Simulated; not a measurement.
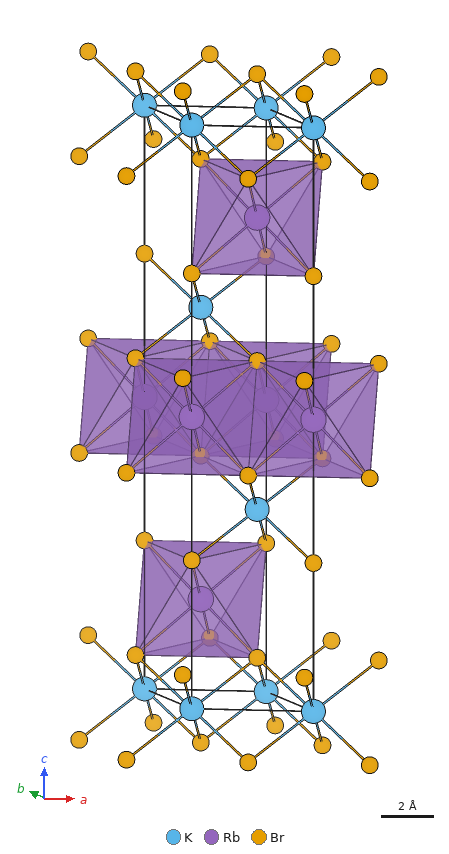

The image is a polyhedral drawing of a crystal, viewed slightly off an axis. The edges of the conventional unit cell are marked. Some atoms of the next cells are drawn as well.

KRbBr$_{2}$, α-NaFeO₂ type, space group R-3m (No. 166), a = 4.778 Å, b = 4.778 Å, c = 23.095 Å, α = 90.00°, β = 90.00°, γ = 120.00°. The model was built from a structure type filled with these elements by a generator (whether the compound takes this form wasn't checked). The cell was then strained or its atoms displaced on purpose. An electronic-structure calculation with the program was run on it.

This one geometry was computed with an electronic-structure code (DFT, plane waves, PAW) at three levels of theory: HSE06, r2SCAN and PBE. It was relaxed with r2SCAN and then strained.

### How does the band gap change with the level of theory?

PBE: a gap of 4.36 eV, direct; r2SCAN: a gap of 4.98 eV, direct; HSE06: a gap of 5.52 eV, direct.

### Collect the results in a table.

| level | cutoff (eV) | k-mesh of the run's cell | gap (eV) | pressure (GPa) |
| --- | --- | --- | --- | --- |
| HSE06 | 420 | 4×4×4 | 5.52 | 0.6 |
| r2SCAN | 500 | 6×6×6 | 4.98 | 0.3 |
| PBE | 420 | 6×6×6 | 4.36 | 0.9 |

Gaps are taken on the k-mesh, the band path or extra points of each run.

Wall times with 4 atoms in the input: PBE single point, 1.7 s; r2SCAN single point, 3.5 s; HSE06 single point, 50 s. They ran on 4 threads of Intel Xeon Platinum 8488C (Sapphire Rapids). Launch command: `dft run input.yaml --threads 4 --pin off --max-ram 3686MiB --backend cpu --events-out ev --progress --plain --runs-dir out`. Each time covers all that its run computed. The hosts were shared, and the program was a development build.
